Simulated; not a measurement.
# (10,0) C nanotube: bands under strain, part 2 of 3

What gap, if any, does the (10,0) C nanotube have, and how does it change under strain?

DFT PBE, plane waves, PAW; relaxation of a wire's period (the session's first sound run).

So far. Step 2 (The relaxed wire): The cell's length comes to 4.272 Å with spin left out.

## (3) The perfect wire

This step: DFT PBE, plane waves, PAW; bands of a perfect wire.

At the relaxed period the bands are computed along the axis; those that cross an energy going forward count the channels that a perfect wire would open there.

The input, input.yaml:

```yaml
crystal:
  lattice:
    - [14.629, 0.0, 0.0]
    - [0.0, 14.629, 0.0]
    - [0.0, 0.0, 4.2723740586]
  atoms:
    - { symbol: C, position: [0.229514593, 0.5, 0.000245592] }
    - { symbol: C, position: [0.281175446, 0.658984938, 0.000246588] }
    - { symbol: C, position: [0.281175446, 0.341015062, 0.000246588] }
    - { symbol: C, position: [0.416416228, 0.757245879, 0.000248994] }
    - { symbol: C, position: [0.416416228, 0.242754121, 0.000248994] }
    - { symbol: C, position: [0.583583772, 0.757245879, 0.000248994] }
    - { symbol: C, position: [0.583583772, 0.242754121, 0.000248994] }
    - { symbol: C, position: [0.718824554, 0.658984938, 0.000246588] }
    - { symbol: C, position: [0.718824554, 0.341015062, 0.000246588] }
    - { symbol: C, position: [0.770485407, 0.5, 0.000245592] }
    - { symbol: C, position: [0.229514593, 0.5, 0.333087741] }
    - { symbol: C, position: [0.281175446, 0.658984938, 0.333086745] }
    - { symbol: C, position: [0.281175446, 0.341015062, 0.333086745] }
    - { symbol: C, position: [0.416416228, 0.757245879, 0.333084339] }
    - { symbol: C, position: [0.416416228, 0.242754121, 0.333084339] }
    - { symbol: C, position: [0.583583772, 0.757245879, 0.333084339] }
    - { symbol: C, position: [0.583583772, 0.242754121, 0.333084339] }
    - { symbol: C, position: [0.718824554, 0.658984938, 0.333086745] }
    - { symbol: C, position: [0.718824554, 0.341015062, 0.333086745] }
    - { symbol: C, position: [0.770485407, 0.5, 0.333087741] }
    - { symbol: C, position: [0.242754121, 0.583583772, 0.500248994] }
    - { symbol: C, position: [0.242754121, 0.416416228, 0.500248994] }
    - { symbol: C, position: [0.341015062, 0.718824554, 0.500246588] }
    - { symbol: C, position: [0.341015062, 0.281175446, 0.500246588] }
    - { symbol: C, position: [0.5, 0.770485407, 0.500245592] }
    - { symbol: C, position: [0.5, 0.229514593, 0.500245592] }
    - { symbol: C, position: [0.658984938, 0.718824554, 0.500246588] }
    - { symbol: C, position: [0.658984938, 0.281175446, 0.500246588] }
    - { symbol: C, position: [0.757245879, 0.583583772, 0.500248994] }
    - { symbol: C, position: [0.757245879, 0.416416228, 0.500248994] }
    - { symbol: C, position: [0.242754121, 0.583583772, 0.833084339] }
    - { symbol: C, position: [0.242754121, 0.416416228, 0.833084339] }
    - { symbol: C, position: [0.341015062, 0.718824554, 0.833086745] }
    - { symbol: C, position: [0.341015062, 0.281175446, 0.833086745] }
    - { symbol: C, position: [0.5, 0.770485407, 0.833087741] }
    - { symbol: C, position: [0.5, 0.229514593, 0.833087741] }
    - { symbol: C, position: [0.658984938, 0.718824554, 0.833086745] }
    - { symbol: C, position: [0.658984938, 0.281175446, 0.833086745] }
    - { symbol: C, position: [0.757245879, 0.583583772, 0.833084339] }
    - { symbol: C, position: [0.757245879, 0.416416228, 0.833084339] }
kpoints:
  mp_grid: { grid: [1, 1, 19] }
  band_path: { path: ["Γ", Z], npoints: 90 }
scf:
  occupations: { method: fermi_dirac, width: 0.05 }
hamiltonian:
  xc: pbe
output:
  dos: { e_range: [-5, 4] }
  write_potential: true
  write_density: true
  volumetric_format: npy
```

Started as:

```bash
$ dft run input.yaml --threads 4 --pin off --max-ram 16384MiB --backend cpu --events-out ev --progress --plain --runs-dir out
```

Numbers of over 12 decimals in the logs are rounded to 6 here.

Output:

```text
[...]
Crystal: 40 atoms, lattice volume = 914.321 Å³
Basis set: ecut = 420 eV, 17891 PW (Γ)
Bands: 120, of which v1, the nominal top of the filled ones, is band 80 counted from 1 (79 counted from 0)
Symmetry: 16 space group operations
[...]
k-points: 10 of 19
[...]
SCF iter   1: F=—  HF=-10032.617018 eV  |F-HF|=—  |Δ(HF+E_count)|=         —  Δρ=2.50e-3  dr2=7.21e-2  ethr=1.77e-3  ⟨swp⟩=12.8  Hψ=8149  notcnv=0  defer=170
[...]
SCF iter   7: F=-10032.636576 eV  HF=-10032.636576 eV  |F-HF|=1.18e-7  |Δ(HF+E_count)|=   1.83e-7  Δρ=2.20e-6  dr2=2.72e-8  ethr=6.25e-11  ⟨swp⟩=25.5  Hψ=8464  notcnv=0
SCF 1 converged in 7 iterations: F = -10032.636576 eV  dr2 = 2.72e-8
[...]
NSCF: frozen V_eff on 91 k-points
WARN: The output density's exchange-correlation potential varies sharply where the density is thin. Do not read a vacuum level from v_tot or v_xc, or from such a field of the output density. On a cell that repeats whose density bears no net charge and no dipole along the vacuum's axis use v_es (v_loc + v_h of the components); under efield.dipole_correction with no amplitude use v_es + v_field, which holds any externa [...]
SCF converged after 7 iterations
Free energy (F): -10032.636576 eV
[...]
Internal energy: -10032.636484 eV  (E = F + TS)
E sigma→0 (E₀):  -10032.636530 eV
Entropy (-TS):   -0.000092 eV (-0.002 meV/atom)
Fermi energy:    0.097159 eV
[...]
--- Band table (eV; the first three rows and the last of 10) ---
  k-point 0: bands = [... 76 lower, -0.7897, -0.7851, -0.2841, -0.2841, 0.4788, 0.4788, 0.7158, 0.9006, ... 36 higher]
  k-point 1: bands = [... 76 lower, -0.8256, -0.8212, -0.5089, -0.5089, 0.7005, 0.7005, 0.8417, 1.0286, ... 36 higher]
  k-point 2: bands = [... 76 lower, -0.9295, -0.9258, -0.9178, -0.9178, 1.1014, 1.1014, 1.1704, 1.2991, ... 36 higher]
  k-point 9: bands = [... 76 lower, -2.6123, -2.6102, -2.0561, -2.0561, 1.9273, 1.9273, 2.6085, 2.6203, ... 36 higher]
```

The job ended after 2.7 min (4 threads of Arm Neoverse V2, shared host; peak memory 5.4 GiB; 11 min of CPU time).

Numbers from this step:

| Item | Value |
| --- | --- |
| band gap | 0.7629 eV |

Electronic bands along the path, in eV, zero at the Fermi level; v1 is the highest filled band, c1 the lowest empty one:

| point | v4 | v3 | v2 | v1 | c1 | c2 | c3 | c4 |
| --- | --- | --- | --- | --- | --- | --- | --- | --- |
| Γ | -0.89 | -0.88 | -0.38 | -0.38 | 0.38 | 0.38 | 0.62 | 0.80 |
| Z | -2.84 | -2.84 | -2.15 | -2.15 | 1.82 | 1.82 | 2.65 | 2.65 |

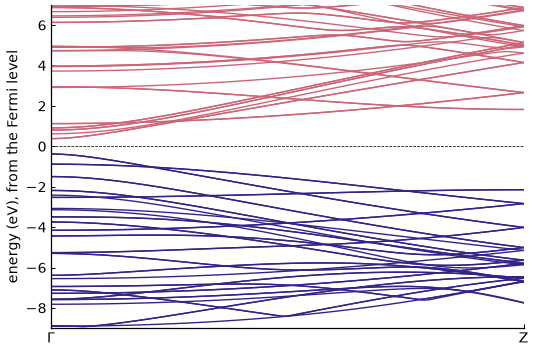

Electronic bands along the path; lines of filled and empty bands in two colours.

The gap is 0.763 eV, with spin left out.

On this path the gap is direct, 0.76 eV, with the valence top at Γ and the conduction bottom at Γ.

## (4) Strain along the wire, period over the relaxed period 0.96, k-mesh 1×1×15

This step: DFT PBE, plane waves, PAW; relaxation at a fixed period.

The period is set to 0.96 times the relaxed one and the atoms relax within it: strain changes bond lengths and angles, which shifts the bands against each other. Against the first PBE run of this kind, the mesh along the wire has 15 points against 19.

The cell differs from the one that the last finished run ended in (c 4.272 → 4.101 Å).

Edit input.yaml of step 3 so:

```diff
@@ -4,3 +4,3 @@
     - [0.0, 14.629, 0.0]
-    - [0.0, 0.0, 4.2723740586]
+    - [0.0, 0.0, 4.1014790962]
   atoms:
@@ -47,3 +47,3 @@
 kpoints:
-  mp_grid: { grid: [1, 1, 19] }
+  mp_grid: { grid: [1, 1, 15] }
   band_path: { path: ["Γ", Z], npoints: 90 }
@@ -53,6 +53,6 @@
   xc: pbe
+relax:
+  max_steps: 40
+  f_tol: 0.02
 output:
-  dos: { e_range: [-5, 4] }
-  write_potential: true
-  write_density: true
-  volumetric_format: npy
+  stress: true
```

Output:

```text
Warning: output.stress: scf.convergence.dr2_threshold = 1e-7 eV (the SCF's general default) is looser than the 4e-9 eV advised for a printed stress (1e-10 eV for each atom of the cell: 40). What an SCF threshold leaves in a stress goes as its square root, and in the free energy as the threshold itself, and one threshold admits the most on a small cell: [figures from the program's tests cut] Every solve of this run an [...]
[...]
Crystal: 40 atoms, lattice volume = 877.748 Å³
Basis set: ecut = 420 eV, 17137 PW (Γ), exchange–correlation on 200×200×60 points (8 copies of the dense FFT grid, shifted against one another)
Bands: 120, of which v1, the nominal top of the filled ones, is band 80 counted from 1 (79 counted from 0)
Symmetry: 16 space group operations
[...]
k-points: 8 of 15
[...]
SCF iter   1: F=—  HF=-10030.554237 eV  |F-HF|=—  |Δ(HF+E_count)|=         —  Δρ=3.39e-3  dr2=1.25e-1  ethr=1.77e-3  ⟨swp⟩=11.9  Hψ=6274  notcnv=0  defer=159
[...]
SCF iter   6: F=-10030.569821 eV  HF=-10030.569822 eV  |F-HF|=8.77e-7  |Δ(HF+E_count)|=   1.18e-5  Δρ=1.00e-5  dr2=1.14e-6  ethr=5.26e-9  ⟨swp⟩=2.6  Hψ=2956  notcnv=0
SCF 1 converged in 6 iterations: F = -10030.569821 eV  dr2 = 1.14e-6
[...]
relax step   1: F+E_penalty+E_count = -10030.56982101 eV  Δ(F+E_penalty+E_count) = +0.000e0 eV  max|allowed force component| = 7.904e-1 eV/Å  Δτ_max = 0.0000 Å  (6 SCF iters, dr2 threshold 1.00e-5 eV, accepted)
[...]
SCF iter   5: F=-10030.723033 eV  HF=-10030.723035 eV  |F-HF|=2.45e-6  |Δ(HF+E_count)|=   1.02e-5  Δρ=1.04e-5  dr2=2.96e-6  ethr=1.94e-8  ⟨swp⟩=4.0  Hψ=2822  notcnv=0
SCF 2 converged in 5 iterations: F = -10030.723033 eV  dr2 = 2.96e-6
[...]
relax step   2: F+E_penalty+E_count = -10030.72303251 eV  Δ(F+E_penalty+E_count) = -1.532e-1 eV  max|allowed force component| = 3.739e-1 eV/Å  Δτ_max = 0.0251 Å  (5 SCF iters, dr2 threshold 3.90e-5 eV, accepted)
SCF iter   1: F=—  HF=-10030.763146 eV  |F-HF|=—  |Δ(HF+E_count)|=         —  Δρ=2.28e-3  dr2=3.75e-2  ethr=2.53e-4  ⟨swp⟩=3.6  Hψ=2055  notcnv=0  defer=249
[...]
SCF iter   4: F=-10030.751467 eV  HF=-10030.751467 eV  |F-HF|=1.59e-7  |Δ(HF+E_count)|=   7.85e-5  Δρ=2.01e-5  dr2=4.01e-6  ethr=5.46e-9  ⟨swp⟩=3.9  Hψ=3529  notcnv=0
SCF 3 converged in 4 iterations: F = -10030.751467 eV  dr2 = 4.01e-6
[...]
relax step   3: F+E_penalty+E_count = -10030.75146730 eV  Δ(F+E_penalty+E_count) = -2.843e-2 eV  max|allowed force component| = 6.757e-3 eV/Å  Δτ_max = 0.0092 Å  (4 SCF iters, dr2 threshold 8.74e-6 eV, accepted)
[...]
SCF iter   4: F=-10030.751468 eV  HF=-10030.751468 eV  |F-HF|=1.27e-9  |Δ(HF+E_count)|=   7.30e-8  Δρ=8.02e-7  dr2=6.12e-9  ethr=6.25e-11  ⟨swp⟩=3.0  Hψ=3412  notcnv=0
SCF 4 converged in 4 iterations: F = -10030.751468 eV  dr2 = 6.12e-9
relax step   4: F+E_penalty+E_count = -10030.75146813 eV  Δ(F+E_penalty+E_count) = -8.210e-7 eV  max|allowed force component| = 6.412e-3 eV/Å  Δτ_max = 0.0000 Å  (4 SCF iters, accepted)
[...]
the band table was solved once a step of the walk had ended and its energy, with any forces and stress, was formed, with the checks that follow a solve (6801 applications of the Hamiltonian). They found nothing against the state; the energy, forces and stress were not computed again (output.eigenvalues in the input reference)
[...]
SCF converged after 4 iterations
Free energy (F): -10030.751468 eV
[...]
Internal energy: -10030.746447 eV  (E = F + TS)
E sigma→0 (E₀):  -10030.748957 eV
Entropy (-TS):   -0.005022 eV (-0.126 meV/atom)
Fermi energy:    0.384428 eV
[...]
--- Forces (eV/Å), atoms counted from 1 ---
  atom   1  C     -0.00125154     0.00000000     0.00641232
  atom   2  C     -0.00086355     0.00092225     0.00635902
  atom   3  C     -0.00086355    -0.00092225     0.00635902
  atom   4  C     -0.00072451     0.00105527     0.00625594
  atom   5  C     -0.00072451    -0.00105527     0.00625594
  atom   6  C      0.00072451     0.00105527     0.00625594
  atom   7  C      0.00072451    -0.00105527     0.00625594
  atom   8  C      0.00086355     0.00092225     0.00635902
  atom   9  C      0.00086355    -0.00092225     0.00635902
  atom  10  C      0.00125154     0.00000000     0.00641232
  atom  11  C     -0.00125154    -0.00000000    -0.00641232
  atom  12  C     -0.00086355     0.00092225    -0.00635902
  atom  13  C     -0.00086355    -0.00092225    -0.00635902
  atom  14  C     -0.00072451     0.00105527    -0.00625594
  atom  15  C     -0.00072451    -0.00105527    -0.00625594
  atom  16  C      0.00072451     0.00105527    -0.00625594
  atom  17  C      0.00072451    -0.00105527    -0.00625594
  atom  18  C      0.00086355     0.00092225    -0.00635902
  atom  19  C      0.00086355    -0.00092225    -0.00635902
  atom  20  C      0.00125154     0.00000000    -0.00641232
  atom  21  C     -0.00105527     0.00072451     0.00625594
  atom  22  C     -0.00105527    -0.00072451     0.00625594
  atom  23  C     -0.00092225     0.00086355     0.00635902
  atom  24  C     -0.00092225    -0.00086355     0.00635902
  atom  25  C      0.00000000     0.00125154     0.00641232
  atom  26  C      0.00000000    -0.00125154     0.00641232
  atom  27  C      0.00092225     0.00086355     0.00635902
  atom  28  C      0.00092225    -0.00086355     0.00635902
  atom  29  C      0.00105527     0.00072451     0.00625594
  atom  30  C      0.00105527    -0.00072451     0.00625594
  atom  31  C     -0.00105527     0.00072451    -0.00625594
  atom  32  C     -0.00105527    -0.00072451    -0.00625594
  atom  33  C     -0.00092225     0.00086355    -0.00635902
  atom  34  C     -0.00092225    -0.00086355    -0.00635902
  atom  35  C      0.00000000     0.00125154    -0.00641232
  atom  36  C      0.00000000    -0.00125154    -0.00641232
  atom  37  C      0.00092225     0.00086355    -0.00635902
  atom  38  C      0.00092225    -0.00086355    -0.00635902
  atom  39  C      0.00105527     0.00072451    -0.00625594
  atom  40  C      0.00105527    -0.00072451    -0.00625594
  max |Σ_I F_I| component: 9.54e-18 eV/Å
--- Stress (GPa, compression-positive) ---
        0.016988       0.000000       0.000000
        0.000000       0.016988       0.000000
        0.000000       0.000000      16.941270
  P = ⅓ Tr σ = 5.6584 GPa (56.584 kbar)
--- Band table (eV; the first three rows and the last of 8) ---
  k-point 0: bands = [... 76 lower, -0.8311, -0.8262, 0.2334, 0.2334, 0.5354, 0.5354, 0.9416, 1.1240, ... 36 higher]
  k-point 1: bands = [... 76 lower, -0.8735, -0.8690, -0.2452, -0.2452, 0.9996, 0.9996, 1.1652, 1.3548, ... 36 higher]
  k-point 2: bands = [... 76 lower, -1.0016, -0.9978, -0.8524, -0.8524, 1.5671, 1.5671, 1.6857, 1.7630, ... 36 higher]
  k-point 7: bands = [... 76 lower, -2.5334, -2.5313, -2.0600, -2.0600, 2.1660, 2.1660, 2.7869, 2.8001, ... 36 higher]
--- Relaxed structure (4 steps of the walk, 4 accepted, 0 SCFs on fresh bases) ---
  F+E_penalty+E_count = -10030.75146813 eV   max|allowed force component| = 6.412e-3 eV/Å
  atoms:
    - { symbol: C, position: [0.227230, 0.5, -0.0015055] }
    - { symbol: C, position: [0.279329, 0.660326, -0.00150498] }
    - { symbol: C, position: [0.279329, 0.339674, -0.00150498] }
    - { symbol: C, position: [0.415711, 0.759418, -0.00150295] }
    - { symbol: C, position: [0.415711, 0.240582, -0.00150295] }
    - { symbol: C, position: [0.584289, 0.759418, -0.00150295] }
    - { symbol: C, position: [0.584289, 0.240582, -0.00150295] }
    - { symbol: C, position: [0.720671, 0.660326, -0.00150498] }
    - { symbol: C, position: [0.720671, 0.339674, -0.00150498] }
    - { symbol: C, position: [0.772770, 0.5, -0.0015055] }
    - { symbol: C, position: [0.227230, 0.5, 0.334839] }
    - { symbol: C, position: [0.279329, 0.660326, 0.334838] }
    - { symbol: C, position: [0.279329, 0.339674, 0.334838] }
    - { symbol: C, position: [0.415711, 0.759418, 0.334836] }
    - { symbol: C, position: [0.415711, 0.240582, 0.334836] }
    - { symbol: C, position: [0.584289, 0.759418, 0.334836] }
    - { symbol: C, position: [0.584289, 0.240582, 0.334836] }
    - { symbol: C, position: [0.720671, 0.660326, 0.334838] }
    - { symbol: C, position: [0.720671, 0.339674, 0.334838] }
    - { symbol: C, position: [0.772770, 0.5, 0.334839] }
    - { symbol: C, position: [0.240582, 0.584289, 0.498497] }
    - { symbol: C, position: [0.240582, 0.415711, 0.498497] }
    - { symbol: C, position: [0.339674, 0.720671, 0.498495] }
    - { symbol: C, position: [0.339674, 0.279329, 0.498495] }
    - { symbol: C, position: [0.5, 0.772770, 0.498494] }
    - { symbol: C, position: [0.5, 0.227230, 0.498494] }
    - { symbol: C, position: [0.660326, 0.720671, 0.498495] }
    - { symbol: C, position: [0.660326, 0.279329, 0.498495] }
    - { symbol: C, position: [0.759418, 0.584289, 0.498497] }
    - { symbol: C, position: [0.759418, 0.415711, 0.498497] }
    - { symbol: C, position: [0.240582, 0.584289, 0.834836] }
    - { symbol: C, position: [0.240582, 0.415711, 0.834836] }
    - { symbol: C, position: [0.339674, 0.720671, 0.834838] }
    - { symbol: C, position: [0.339674, 0.279329, 0.834838] }
    - { symbol: C, position: [0.5, 0.772770, 0.834839] }
    - { symbol: C, position: [0.5, 0.227230, 0.834839] }
    - { symbol: C, position: [0.660326, 0.720671, 0.834838] }
    - { symbol: C, position: [0.660326, 0.279329, 0.834838] }
    - { symbol: C, position: [0.759418, 0.584289, 0.834836] }
    - { symbol: C, position: [0.759418, 0.415711, 0.834836] }
```

Elapsed: 2.8 min, on 4 threads; peak memory 5.3 GiB; 11 min of CPU time.

Relaxation path:

| step | energy less that of the first step (eV) | largest force component (eV/Å) |
| --- | --- | --- |
| 1 | 0.0000 | 0.7904 |
| 2 | -0.1532 | 0.3739 |
| 3 | -0.1816 | 0.0068 |
| 4 | -0.1816 | 0.0064 |

The run keeps the 16 symmetry operations that it works with, so distortions that break them were not tested.

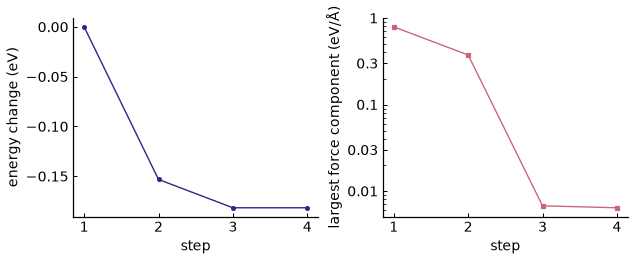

Energy and largest force along the relaxation.

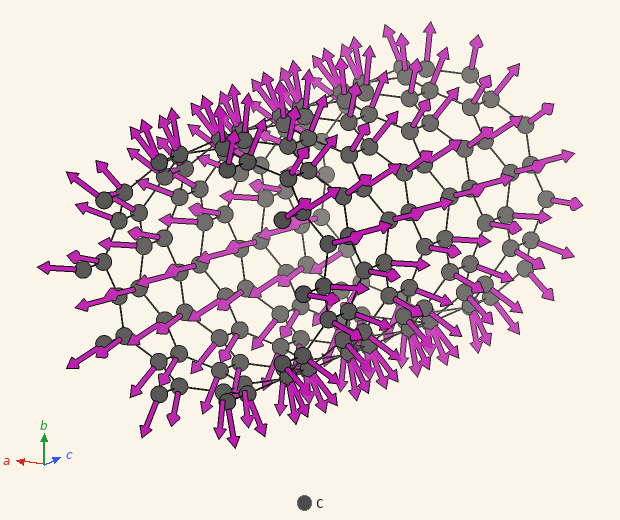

Displacements in the relaxation, exaggerated; the longest in the cell stands for 0.03 Å. 1×1×4 cells are drawn. Some periodic images of atoms are drawn too.

The atoms that moved most (Å):

| atom | dx | dy | dz | length |
| --- | --- | --- | --- | --- |
| C36 | 0.000 | -0.033 | 0.007 | 0.034 |
| C1 | -0.033 | 0.000 | -0.007 | 0.034 |
| C26 | 0.000 | -0.033 | -0.007 | 0.034 |
| C11 | -0.033 | 0.000 | 0.007 | 0.034 |
| C35 | 0.000 | 0.033 | 0.007 | 0.034 |
| C10 | 0.033 | 0.000 | -0.007 | 0.034 |
| C25 | 0.000 | 0.033 | -0.007 | 0.034 |
| C20 | 0.033 | 0.000 | 0.007 | 0.034 |

Final coordinates:

```xyz
40
Lattice="14.6290 0.0000 0.0000 0.0000 14.6290 0.0000 0.0000 0.0000 4.1015" Properties=species:S:1:pos:R:3
C     3.3241    7.3145   -0.0062
C     4.0863    9.6599   -0.0062
C     4.0863    4.9691   -0.0062
C     6.0814   11.1095   -0.0062
C     6.0814    3.5195   -0.0062
C     8.5476   11.1095   -0.0062
C     8.5476    3.5195   -0.0062
C    10.5427    9.6599   -0.0062
C    10.5427    4.9691   -0.0062
C    11.3049    7.3145   -0.0062
C     3.3241    7.3145    1.3733
C     4.0863    9.6599    1.3733
C     4.0863    4.9691    1.3733
C     6.0814   11.1095    1.3733
C     6.0814    3.5195    1.3733
C     8.5476   11.1095    1.3733
C     8.5476    3.5195    1.3733
C    10.5427    9.6599    1.3733
C    10.5427    4.9691    1.3733
C    11.3049    7.3145    1.3733
C     3.5195    8.5476    2.0446
C     3.5195    6.0814    2.0446
C     4.9691   10.5427    2.0446
C     4.9691    4.0863    2.0446
C     7.3145   11.3049    2.0446
C     7.3145    3.3241    2.0446
C     9.6599   10.5427    2.0446
C     9.6599    4.0863    2.0446
C    11.1095    8.5476    2.0446
C    11.1095    6.0814    2.0446
C     3.5195    8.5476    3.4241
C     3.5195    6.0814    3.4241
C     4.9691   10.5427    3.4241
C     4.9691    4.0863    3.4241
C     7.3145   11.3049    3.4241
C     7.3145    3.3241    3.4241
C     9.6599   10.5427    3.4241
C     9.6599    4.0863    3.4241
C    11.1095    8.5476    3.4241
C    11.1095    6.0814    3.4241
```

This step gave:

* energy at zero smearing: -10030.7490 eV
* band gap: 0.3020 eV

Electronic bands along the path, in eV, zero at the Fermi level; v1 is the highest filled band, c1 the lowest empty one:

| point | v4 | v3 | v2 | v1 | c1 | c2 | c3 | c4 |
| --- | --- | --- | --- | --- | --- | --- | --- | --- |
| Γ | -1.22 | -1.21 | -0.15 | -0.15 | 0.15 | 0.15 | 0.56 | 0.74 |
| Z | -3.09 | -3.09 | -2.44 | -2.44 | 1.77 | 1.77 | 2.59 | 2.59 |

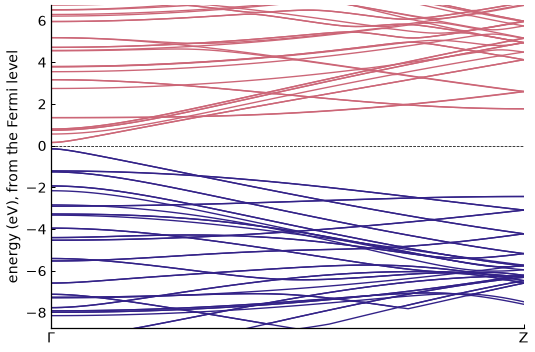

Electronic bands along the path; lines of filled and empty bands in two colours.

The gap is 0.302 eV, against 0.763 eV under PBE at the relaxed period.

(Part 2 of 3 ends here.)

[Logs are printed without paths, hosts, clocks, repeated set-up lines and the standing remarks that a program may print on its own settings, such as how far it seeks lower states.]

[Hosts, paths, dates, database ids (printed as entryN), source tags and the programs' standing remarks are cut or masked in the printed files.]
